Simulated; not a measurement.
**Molecular dynamics of CH$_{6}$GeO$_{3}$ (part 1 of 4)**

System: CH$_{6}$GeO$_{3}$.
Method: RHF/def2-SVP.

It belongs to a series of runs on one base structure; here: dynamics from the start.

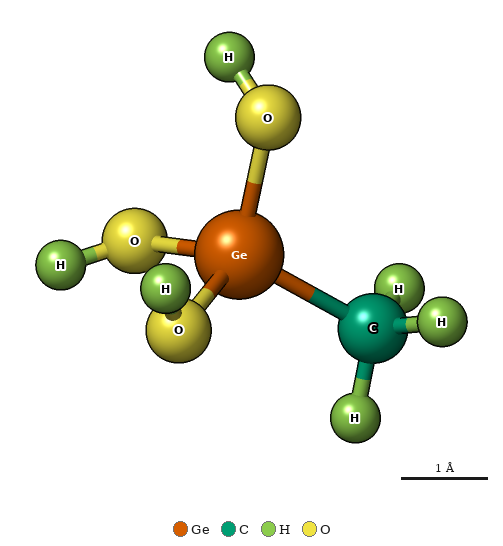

**Figure 1.** The structure as given in the input (ball-and-stick view, seen at a tilt). Sticks mark near contacts. Bond lengths as drawn: C–Ge 1.92 Å, C–H 1.09 Å, Ge–O 1.75 to 1.76 Å and H–O 0.95 Å.

The input:
```yaml
crystal:
  periodic: [false, false, false]
  atoms:
    - { symbol: Ge, position_ang: [-0.116115, -0.183242, 0.254688] }
    - { symbol: C, position_ang: [0.05791, 0.074964, 2.153441] }
    - { symbol: H, position_ang: [-0.926318, 0.080607, 2.622142] }
    - { symbol: H, position_ang: [0.65098, -0.729696, 2.588158] }
    - { symbol: H, position_ang: [0.550119, 1.025936, 2.357448] }
    - { symbol: O, position_ang: [1.398931, 0.09234, -0.585074] }
    - { symbol: H, position_ang: [1.689186, -0.603839, -1.154907] }
    - { symbol: O, position_ang: [-1.304805, 0.912144, -0.428704] }
    - { symbol: H, position_ang: [-1.035156, 1.395808, -1.194681] }
    - { symbol: O, position_ang: [-0.618924, -1.816274, -0.150227] }
    - { symbol: H, position_ang: [-1.438408, -1.897248, -0.613883] }
basis:
  gaussian: { orbitals: def2-SVP }
hamiltonian:
  xc: hf
md:
  timestep: 1.0
  n_steps: 250
  ensemble: nvt_nose_hoover
  temperature: 300.0
  initial_velocities: maxwell_boltzmann
  seed: 173988
  nose_hoover: { tau: 50.0, chain_length: 1 }
  masses: [{ species: H, mass: 2.014 }]
```

Machine: 4 threads of Arm Neoverse V1, 24 GiB of memory available, shared host.

Launched with:
```bash
dft run input.yaml --threads 4 --pin off --max-ram 5120MiB --backend cpu --events-out ev --progress --plain --runs-dir out
```

The program's output:
```
Engine: dft, aarch64-unknown-linux-gnu
Functional definition: HF
  exchange = exact_x
  correlation = 0
1244 factors; integrals over basis functions are off by at most 4.7e-4 eV
mean field evaluation 1: about -63694.8185 eV, gradient 5.3e1 eV
mean field evaluation 2: about -63694.8799 eV, gradient 5.4e1 eV
mean field evaluation 4: about -63700.1519 eV, gradient 3.4e0 eV
mean field evaluation 8: about -63700.1943 eV, gradient 1.2e-4 eV
mean field -63700.19427567 eV, -2340.9389620882 hartree, gradient 1.6e-5 eV, S^2 0.000000; 0 other end points of the search recorded, 0 dependent functions left out
the calculation of the forces begins
reference -63700.19427567 eV, -2340.9389620882 hartree; 34, 34 occupied and 84, 84 virtual orbitals, 1244 factors
md step     0: t =     0.00 fs  T =   300.0 K  F+E_penalty+E_count = -63700.19427567 eV  E_kin = 0.349002 eV  conserved = -63699.84527367 eV  (32 SCF iters)
these checks for a lower state are left out or cut short: starts, cluster_reference, orbital_swaps, neighbouring_geometries, increment
1244 factors; integrals over basis functions are off by at most 4.7e-4 eV
mean field evaluation 16: about -63700.1723 eV, gradient 2.0e-3 eV
mean field -63700.17230320 eV, -2340.9381546150 hartree, gradient 1.9e-5 eV, S^2 0.000000; 0 other end points of the search recorded, 0 dependent functions left out
the calculation of the forces begins
reference -63700.17230320 eV, -2340.9381546150 hartree; 34, 34 occupied and 84, 84 virtual orbitals, 1244 factors
md step     1: t =     1.00 fs  T =   282.2 K  F+E_penalty+E_count = -63700.17230320 eV  E_kin = 0.328341 eV  conserved = -63699.84396376 eV  (32 SCF iters)
[... from here on the SCF iterations and repeated set-up lines of each step are left out, up to the last step ...]
md step     2: t =     2.00 fs  T =   246.2 K  F+E_penalty+E_count = -63700.12758136 eV  E_kin = 0.286356 eV  conserved = -63699.84124481 eV  (33 SCF iters)
md step     3: t =     3.00 fs  T =   222.4 K  F+E_penalty+E_count = -63700.09939195 eV  E_kin = 0.258703 eV  conserved = -63699.84076188 eV  (33 SCF iters)
md step     4: t =     4.00 fs  T =   217.0 K  F+E_penalty+E_count = -63700.09513653 eV  E_kin = 0.252451 eV  conserved = -63699.84286058 eV  (32 SCF iters)
md step     5: t =     5.00 fs  T =   207.5 K  F+E_penalty+E_count = -63700.08528464 eV  E_kin = 0.241438 eV  conserved = -63699.84417572 eV  (31 SCF iters)
md step     6: t =     6.00 fs  T =   178.2 K  F+E_penalty+E_count = -63700.04990885 eV  E_kin = 0.207269 eV  conserved = -63699.84316359 eV  (32 SCF iters)
md step     7: t =     7.00 fs  T =   139.6 K  F+E_penalty+E_count = -63700.00294323 eV  E_kin = 0.162429 eV  conserved = -63699.84125882 eV  (33 SCF iters)
md step     8: t =     8.00 fs  T =   114.7 K  F+E_penalty+E_count = -63699.97278979 eV  E_kin = 0.133436 eV  conserved = -63699.84033724 eV  (32 SCF iters)
md step     9: t =     9.00 fs  T =   114.9 K  F+E_penalty+E_count = -63699.97351180 eV  E_kin = 0.133635 eV  conserved = -63699.84114184 eV  (33 SCF iters)
md step    10: t =    10.00 fs  T =   130.3 K  F+E_penalty+E_count = -63699.99287000 eV  E_kin = 0.151560 eV  conserved = -63699.84294760 eV  (32 SCF iters)
md step    11: t =    11.00 fs  T =   139.5 K  F+E_penalty+E_count = -63700.00405569 eV  E_kin = 0.162317 eV  conserved = -63699.84385655 eV  (32 SCF iters)
md step    12: t =    12.00 fs  T =   133.1 K  F+E_penalty+E_count = -63699.99464214 eV  E_kin = 0.154796 eV  conserved = -63699.84251583 eV  (33 SCF iters)
md step    13: t =    13.00 fs  T =   126.6 K  F+E_penalty+E_count = -63699.98464951 eV  E_kin = 0.147267 eV  conserved = -63699.84064675 eV  (33 SCF iters)
md step    14: t =    14.00 fs  T =   140.0 K  F+E_penalty+E_count = -63700.00028564 eV  E_kin = 0.162887 eV  conserved = -63699.84134454 eV  (33 SCF iters)
md step    15: t =    15.00 fs  T =   165.5 K  F+E_penalty+E_count = -63700.03146881 eV  E_kin = 0.192526 eV  conserved = -63699.84374443 eV  (32 SCF iters)
md step    16: t =    16.00 fs  T =   176.2 K  F+E_penalty+E_count = -63700.04355856 eV  E_kin = 0.204934 eV  conserved = -63699.84445536 eV  (31 SCF iters)
md step    17: t =    17.00 fs  T =   162.4 K  F+E_penalty+E_count = -63700.02489481 eV  E_kin = 0.188943 eV  conserved = -63699.84286839 eV  (32 SCF iters)
md step    18: t =    18.00 fs  T =   141.8 K  F+E_penalty+E_count = -63699.99797455 eV  E_kin = 0.164957 eV  conserved = -63699.84097430 eV  (33 SCF iters)
md step    19: t =    19.00 fs  T =   137.2 K  F+E_penalty+E_count = -63699.99122002 eV  E_kin = 0.159640 eV  conserved = -63699.84055892 eV  (34 SCF iters)
md step    20: t =    20.00 fs  T =   154.1 K  F+E_penalty+E_count = -63700.01105391 eV  E_kin = 0.179252 eV  conserved = -63699.84192127 eV  (33 SCF iters)
md step    21: t =    21.00 fs  T =   175.7 K  F+E_penalty+E_count = -63700.03676730 eV  E_kin = 0.204456 eV  conserved = -63699.84379697 eV  (32 SCF iters)
md step    22: t =    22.00 fs  T =   180.1 K  F+E_penalty+E_count = -63700.04050953 eV  E_kin = 0.209506 eV  conserved = -63699.84403098 eV  (33 SCF iters)
md step    23: t =    23.00 fs  T =   165.4 K  F+E_penalty+E_count = -63700.01965914 eV  E_kin = 0.192446 eV  conserved = -63699.84180324 eV  (33 SCF iters)
md step    24: t =    24.00 fs  T =   157.3 K  F+E_penalty+E_count = -63700.00668260 eV  E_kin = 0.182954 eV  conserved = -63699.83984565 eV  (33 SCF iters)
md step    25: t =    25.00 fs  T =   176.7 K  F+E_penalty+E_count = -63700.02901431 eV  E_kin = 0.205577 eV  conserved = -63699.84120695 eV  (33 SCF iters)
md step    26: t =    26.00 fs  T =   209.0 K  F+E_penalty+E_count = -63700.06732286 eV  E_kin = 0.243080 eV  conserved = -63699.84399468 eV  (32 SCF iters)
md step    27: t =    27.00 fs  T =   222.1 K  F+E_penalty+E_count = -63700.08093899 eV  E_kin = 0.258356 eV  conserved = -63699.84461135 eV  (31 SCF iters)
md step    28: t =    28.00 fs  T =   206.7 K  F+E_penalty+E_count = -63700.05904861 eV  E_kin = 0.240490 eV  conserved = -63699.84290540 eV  (33 SCF iters)
md step    29: t =    29.00 fs  T =   181.6 K  F+E_penalty+E_count = -63700.02580671 eV  E_kin = 0.211236 eV  conserved = -63699.84107327 eV  (33 SCF iters)
md step    30: t =    30.00 fs  T =   168.7 K  F+E_penalty+E_count = -63700.00863167 eV  E_kin = 0.196283 eV  conserved = -63699.84086011 eV  (33 SCF iters)
md step    31: t =    31.00 fs  T =   170.9 K  F+E_penalty+E_count = -63700.01072517 eV  E_kin = 0.198829 eV  conserved = -63699.84242376 eV  (33 SCF iters)
md step    32: t =    32.00 fs  T =   169.1 K  F+E_penalty+E_count = -63700.00838693 eV  E_kin = 0.196776 eV  conserved = -63699.84422571 eV  (33 SCF iters)
md step    33: t =    33.00 fs  T =   142.7 K  F+E_penalty+E_count = -63699.97529204 eV  E_kin = 0.165971 eV  conserved = -63699.84391330 eV  (33 SCF iters)
md step    34: t =    34.00 fs  T =    96.5 K  F+E_penalty+E_count = -63699.91721015 eV  E_kin = 0.112245 eV  conserved = -63699.84113211 eV  (32 SCF iters)
md step    35: t =    35.00 fs  T =    62.3 K  F+E_penalty+E_count = -63699.87464804 eV  E_kin = 0.072533 eV  conserved = -63699.83937622 eV  (33 SCF iters)
md step    36: t =    36.00 fs  T =    60.1 K  F+E_penalty+E_count = -63699.87278976 eV  E_kin = 0.069865 eV  conserved = -63699.84107576 eV  (33 SCF iters)
md step    37: t =    37.00 fs  T =    72.2 K  F+E_penalty+E_count = -63699.88808683 eV  E_kin = 0.083961 eV  conserved = -63699.84328726 eV  (32 SCF iters)
md step    38: t =    38.00 fs  T =    73.0 K  F+E_penalty+E_count = -63699.88759233 eV  E_kin = 0.084907 eV  conserved = -63699.84300748 eV  (32 SCF iters)
md step    39: t =    39.00 fs  T =    63.1 K  F+E_penalty+E_count = -63699.87307838 eV  E_kin = 0.073444 eV  conserved = -63699.84109193 eV  (33 SCF iters)
md step    40: t =    40.00 fs  T =    64.2 K  F+E_penalty+E_count = -63699.87192101 eV  E_kin = 0.074652 eV  conserved = -63699.83983557 eV  (34 SCF iters)
md step    41: t =    41.00 fs  T =    91.6 K  F+E_penalty+E_count = -63699.90302383 eV  E_kin = 0.106509 eV  conserved = -63699.84049545 eV  (33 SCF iters)
md step    42: t =    42.00 fs  T =   137.3 K  F+E_penalty+E_count = -63699.95627945 eV  E_kin = 0.159729 eV  conserved = -63699.84268247 eV  (33 SCF iters)
md step    43: t =    43.00 fs  T =   174.7 K  F+E_penalty+E_count = -63699.99850213 eV  E_kin = 0.203209 eV  conserved = -63699.84443564 eV  (33 SCF iters)
md step    44: t =    44.00 fs  T =   183.3 K  F+E_penalty+E_count = -63700.00409755 eV  E_kin = 0.213281 eV  conserved = -63699.84348449 eV  (33 SCF iters)
md step    45: t =    45.00 fs  T =   174.6 K  F+E_penalty+E_count = -63699.98748606 eV  E_kin = 0.203116 eV  conserved = -63699.84062861 eV  (33 SCF iters)
md step    46: t =    46.00 fs  T =   179.4 K  F+E_penalty+E_count = -63699.98895902 eV  E_kin = 0.208698 eV  conserved = -63699.84013864 eV  (33 SCF iters)
md step    47: t =    47.00 fs  T =   203.1 K  F+E_penalty+E_count = -63700.01525165 eV  E_kin = 0.236299 eV  conserved = -63699.84281148 eV  (31 SCF iters)
md step    48: t =    48.00 fs  T =   216.7 K  F+E_penalty+E_count = -63700.02820054 eV  E_kin = 0.252041 eV  conserved = -63699.84445094 eV  (32 SCF iters)
md step    49: t =    49.00 fs  T =   199.2 K  F+E_penalty+E_count = -63700.00205239 eV  E_kin = 0.231770 eV  conserved = -63699.84302146 eV  (32 SCF iters)
md step    50: t =    50.00 fs  T =   165.0 K  F+E_penalty+E_count = -63699.95570914 eV  E_kin = 0.191998 eV  conserved = -63699.84040472 eV  (33 SCF iters)
md step    51: t =    51.00 fs  T =   145.2 K  F+E_penalty+E_count = -63699.92786340 eV  E_kin = 0.168883 eV  conserved = -63699.83910463 eV  (33 SCF iters)
md step    52: t =    52.00 fs  T =   156.3 K  F+E_penalty+E_count = -63699.93843017 eV  E_kin = 0.181774 eV  conserved = -63699.84018503 eV  (33 SCF iters)
md step    53: t =    53.00 fs  T =   185.4 K  F+E_penalty+E_count = -63699.97091456 eV  E_kin = 0.215630 eV  conserved = -63699.84274654 eV  (33 SCF iters)
md step    54: t =    54.00 fs  T =   201.6 K  F+E_penalty+E_count = -63699.98660965 eV  E_kin = 0.234475 eV  conserved = -63699.84412071 eV  (33 SCF iters)
md step    55: t =    55.00 fs  T =   189.2 K  F+E_penalty+E_count = -63699.96552488 eV  E_kin = 0.220049 eV  conserved = -63699.84209332 eV  (33 SCF iters)
md step    56: t =    56.00 fs  T =   171.1 K  F+E_penalty+E_count = -63699.93696879 eV  E_kin = 0.199000 eV  conserved = -63699.83891884 eV  (33 SCF iters)
md step    57: t =    57.00 fs  T =   181.6 K  F+E_penalty+E_count = -63699.94543084 eV  E_kin = 0.211258 eV  conserved = -63699.83943255 eV  (33 SCF iters)
md step    58: t =    58.00 fs  T =   216.0 K  F+E_penalty+E_count = -63699.98391436 eV  E_kin = 0.251234 eV  conserved = -63699.84286843 eV  (32 SCF iters)
md step    59: t =    59.00 fs  T =   235.6 K  F+E_penalty+E_count = -63700.00259541 eV  E_kin = 0.274042 eV  conserved = -63699.84440002 eV  (32 SCF iters)
md step    60: t =    60.00 fs  T =   219.1 K  F+E_penalty+E_count = -63699.97597235 eV  E_kin = 0.254870 eV  conserved = -63699.84269633 eV  (32 SCF iters)
md step    61: t =    61.00 fs  T =   183.2 K  F+E_penalty+E_count = -63699.92645844 eV  E_kin = 0.213160 eV  conserved = -63699.84003068 eV  (34 SCF iters)
md step    62: t =    62.00 fs  T =   159.5 K  F+E_penalty+E_count = -63699.89328383 eV  E_kin = 0.185610 eV  conserved = -63699.83884479 eV  (33 SCF iters)
md step    63: t =    63.00 fs  T =   163.2 K  F+E_penalty+E_count = -63699.89444779 eV  E_kin = 0.189846 eV  conserved = -63699.84002002 eV  (33 SCF iters)
md step    64: t =    64.00 fs  T =   180.2 K  F+E_penalty+E_count = -63699.91209472 eV  E_kin = 0.209685 eV  conserved = -63699.84241872 eV  (33 SCF iters)
md step    65: t =    65.00 fs  T =   182.6 K  F+E_penalty+E_count = -63699.91064809 eV  E_kin = 0.212388 eV  conserved = -63699.84318844 eV  (33 SCF iters)
md step    66: t =    66.00 fs  T =   162.6 K  F+E_penalty+E_count = -63699.88005075 eV  E_kin = 0.189200 eV  conserved = -63699.84052480 eV  (33 SCF iters)
md step    67: t =    67.00 fs  T =   150.9 K  F+E_penalty+E_count = -63699.85926552 eV  E_kin = 0.175574 eV  conserved = -63699.83774166 eV  (33 SCF iters)
md step    68: t =    68.00 fs  T =   177.7 K  F+E_penalty+E_count = -63699.88737871 eV  E_kin = 0.206693 eV  conserved = -63699.83939482 eV  (33 SCF iters)
md step    69: t =    69.00 fs  T =   226.2 K  F+E_penalty+E_count = -63699.94142443 eV  E_kin = 0.263093 eV  conserved = -63699.84283948 eV  (32 SCF iters)
md step    70: t =    70.00 fs  T =   256.9 K  F+E_penalty+E_count = -63699.97047877 eV  E_kin = 0.298854 eV  conserved = -63699.84312653 eV  (32 SCF iters)
md step    71: t =    71.00 fs  T =   261.5 K  F+E_penalty+E_count = -63699.96587654 eV  E_kin = 0.304264 eV  conserved = -63699.84066048 eV  (33 SCF iters)
md step    72: t =    72.00 fs  T =   265.8 K  F+E_penalty+E_count = -63699.96110849 eV  E_kin = 0.309170 eV  conserved = -63699.83869335 eV  (34 SCF iters)
md step    73: t =    73.00 fs  T =   293.3 K  F+E_penalty+E_count = -63699.98531497 eV  E_kin = 0.341165 eV  conserved = -63699.83910063 eV  (34 SCF iters)
md step    74: t =    74.00 fs  T =   339.4 K  F+E_penalty+E_count = -63700.03216652 eV  E_kin = 0.394790 eV  conserved = -63699.84160490 eV  (33 SCF iters)
md step    75: t =    75.00 fs  T =   372.2 K  F+E_penalty+E_count = -63700.06254169 eV  E_kin = 0.432955 eV  conserved = -63699.84420886 eV  (32 SCF iters)
md step    76: t =    76.00 fs  T =   359.4 K  F+E_penalty+E_count = -63700.03671190 eV  E_kin = 0.418162 eV  conserved = -63699.84379011 eV  (32 SCF iters)
md step    77: t =    77.00 fs  T =   307.1 K  F+E_penalty+E_count = -63699.96179108 eV  E_kin = 0.357282 eV  conserved = -63699.83937038 eV  (32 SCF iters)
md step    78: t =    78.00 fs  T =   265.5 K  F+E_penalty+E_count = -63699.90185314 eV  E_kin = 0.308834 eV  conserved = -63699.83613665 eV  (33 SCF iters)
md step    79: t =    79.00 fs  T =   270.3 K  F+E_penalty+E_count = -63699.90251718 eV  E_kin = 0.314505 eV  conserved = -63699.83887504 eV  (32 SCF iters)
md step    80: t =    80.00 fs  T =   293.5 K  F+E_penalty+E_count = -63699.92550334 eV  E_kin = 0.341470 eV  conserved = -63699.84307072 eV  (32 SCF iters)
md step    81: t =    81.00 fs  T =   285.4 K  F+E_penalty+E_count = -63699.90768086 eV  E_kin = 0.331975 eV  conserved = -63699.84314683 eV  (32 SCF iters)
md step    82: t =    82.00 fs  T =   238.9 K  F+E_penalty+E_count = -63699.84270192 eV  E_kin = 0.277922 eV  conserved = -63699.83984951 eV  (34 SCF iters)
md step    83: t =    83.00 fs  T =   190.9 K  F+E_penalty+E_count = -63699.77728628 eV  E_kin = 0.222041 eV  conserved = -63699.83660938 eV  (33 SCF iters)
md step    84: t =    84.00 fs  T =   181.7 K  F+E_penalty+E_count = -63699.76046432 eV  E_kin = 0.211325 eV  conserved = -63699.83601747 eV  (33 SCF iters)
md step    85: t =    85.00 fs  T =   219.4 K  F+E_penalty+E_count = -63699.80118784 eV  E_kin = 0.255259 eV  conserved = -63699.83881182 eV  (33 SCF iters)
md step    86: t =    86.00 fs  T =   270.3 K  F+E_penalty+E_count = -63699.85692348 eV  E_kin = 0.314430 eV  conserved = -63699.84276654 eV  (33 SCF iters)
md step    87: t =    87.00 fs  T =   288.2 K  F+E_penalty+E_count = -63699.86962708 eV  E_kin = 0.335227 eV  conserved = -63699.84313318 eV  (33 SCF iters)
md step    88: t =    88.00 fs  T =   269.7 K  F+E_penalty+E_count = -63699.83513616 eV  E_kin = 0.313736 eV  conserved = -63699.83860151 eV  (33 SCF iters)
md step    89: t =    89.00 fs  T =   262.9 K  F+E_penalty+E_count = -63699.81669355 eV  E_kin = 0.305829 eV  conserved = -63699.83617269 eV  (33 SCF iters)
md step    90: t =    90.00 fs  T =   293.5 K  F+E_penalty+E_count = -63699.84747910 eV  E_kin = 0.341455 eV  conserved = -63699.83982701 eV  (33 SCF iters)
md step    91: t =    91.00 fs  T =   323.7 K  F+E_penalty+E_count = -63699.87626393 eV  E_kin = 0.376595 eV  conserved = -63699.84290222 eV  (32 SCF iters)
md step    92: t =    92.00 fs  T =   315.0 K  F+E_penalty+E_count = -63699.85460117 eV  E_kin = 0.366404 eV  conserved = -63699.84117319 eV  (33 SCF iters)
md step    93: t =    93.00 fs  T =   281.0 K  F+E_penalty+E_count = -63699.80228372 eV  E_kin = 0.326873 eV  conserved = -63699.83746887 eV  (33 SCF iters)
md step    94: t =    94.00 fs  T =   264.4 K  F+E_penalty+E_count = -63699.77278469 eV  E_kin = 0.307584 eV  conserved = -63699.83558310 eV  (34 SCF iters)
md step    95: t =    95.00 fs  T =   289.5 K  F+E_penalty+E_count = -63699.79498928 eV  E_kin = 0.336828 eV  conserved = -63699.83702157 eV  (34 SCF iters)
md step    96: t =    96.00 fs  T =   339.3 K  F+E_penalty+E_count = -63699.84689955 eV  E_kin = 0.394677 eV  conserved = -63699.84071006 eV  (33 SCF iters)
md step    97: t =    97.00 fs  T =   368.3 K  F+E_penalty+E_count = -63699.87223468 eV  E_kin = 0.428494 eV  conserved = -63699.84302498 eV  (33 SCF iters)
md step    98: t =    98.00 fs  T =   350.4 K  F+E_penalty+E_count = -63699.83736667 eV  E_kin = 0.407641 eV  conserved = -63699.83991252 eV  (32 SCF iters)
md step    99: t =    99.00 fs  T =   322.1 K  F+E_penalty+E_count = -63699.78824595 eV  E_kin = 0.374711 eV  conserved = -63699.83387315 eV  (31 SCF iters)
md step   100: t =   100.00 fs  T =   347.9 K  F+E_penalty+E_count = -63699.80865391 eV  E_kin = 0.404743 eV  conserved = -63699.83432679 eV  (32 SCF iters)
md step   101: t =   101.00 fs  T =   423.4 K  F+E_penalty+E_count = -63699.89173037 eV  E_kin = 0.492526 eV  conserved = -63699.84115054 eV  (32 SCF iters)
md step   102: t =   102.00 fs  T =   473.0 K  F+E_penalty+E_count = -63699.93952110 eV  E_kin = 0.550218 eV  conserved = -63699.84448581 eV  (32 SCF iters)
md step   103: t =   103.00 fs  T =   450.5 K  F+E_penalty+E_count = -63699.89693359 eV  E_kin = 0.524071 eV  conserved = -63699.84145864 eV  (34 SCF iters)
md step   104: t =   104.00 fs  T =   384.0 K  F+E_penalty+E_count = -63699.80267152 eV  E_kin = 0.446767 eV  conserved = -63699.83643934 eV  (32 SCF iters)
md step   105: t =   105.00 fs  T =   333.5 K  F+E_penalty+E_count = -63699.73098126 eV  E_kin = 0.387938 eV  conserved = -63699.83374503 eV  (33 SCF iters)
md step   106: t =   106.00 fs  T =   334.0 K  F+E_penalty+E_count = -63699.72352990 eV  E_kin = 0.388571 eV  conserved = -63699.83507253 eV  (34 SCF iters)
md step   107: t =   107.00 fs  T =   369.9 K  F+E_penalty+E_count = -63699.75974751 eV  E_kin = 0.430349 eV  conserved = -63699.83939188 eV  (33 SCF iters)
md step   108: t =   108.00 fs  T =   388.1 K  F+E_penalty+E_count = -63699.77356871 eV  E_kin = 0.451484 eV  conserved = -63699.84263978 eV  (32 SCF iters)
md step   109: t =   109.00 fs  T =   351.5 K  F+E_penalty+E_count = -63699.71797329 eV  E_kin = 0.408856 eV  conserved = -63699.83988961 eV  (32 SCF iters)
md step   110: t =   110.00 fs  T =   292.6 K  F+E_penalty+E_count = -63699.63430600 eV  E_kin = 0.340371 eV  conserved = -63699.83355773 eV  (31 SCF iters)
md step   111: t =   111.00 fs  T =   279.6 K  F+E_penalty+E_count = -63699.61135520 eV  E_kin = 0.325260 eV  conserved = -63699.83357832 eV  (33 SCF iters)
md step   112: t =   112.00 fs  T =   315.9 K  F+E_penalty+E_count = -63699.65092851 eV  E_kin = 0.367549 eV  conserved = -63699.83905306 eV  (32 SCF iters)
md step   113: t =   113.00 fs  T =   343.7 K  F+E_penalty+E_count = -63699.67576907 eV  E_kin = 0.399869 eV  conserved = -63699.84063214 eV  (33 SCF iters)
md step   114: t =   114.00 fs  T =   337.1 K  F+E_penalty+E_count = -63699.65576601 eV  E_kin = 0.392189 eV  conserved = -63699.83761927 eV  (33 SCF iters)
md step   115: t =   115.00 fs  T =   325.5 K  F+E_penalty+E_count = -63699.63003869 eV  E_kin = 0.378694 eV  conserved = -63699.83441270 eV  (33 SCF iters)
md step   116: t =   116.00 fs  T =   348.1 K  F+E_penalty+E_count = -63699.64635073 eV  E_kin = 0.404932 eV  conserved = -63699.83362606 eV  (34 SCF iters)
md step   117: t =   117.00 fs  T =   414.9 K  F+E_penalty+E_count = -63699.71616323 eV  E_kin = 0.482702 eV  conserved = -63699.83595314 eV  (34 SCF iters)
md step   118: t =   118.00 fs  T =   495.2 K  F+E_penalty+E_count = -63699.80165033 eV  E_kin = 0.576100 eV  conserved = -63699.84014320 eV  (33 SCF iters)
```

The run behind this (11 atoms in its input) took 4.4 min of wall time on 4 threads of Arm Neoverse V1. The machine was shared, so the time is rough. The program was a development build.
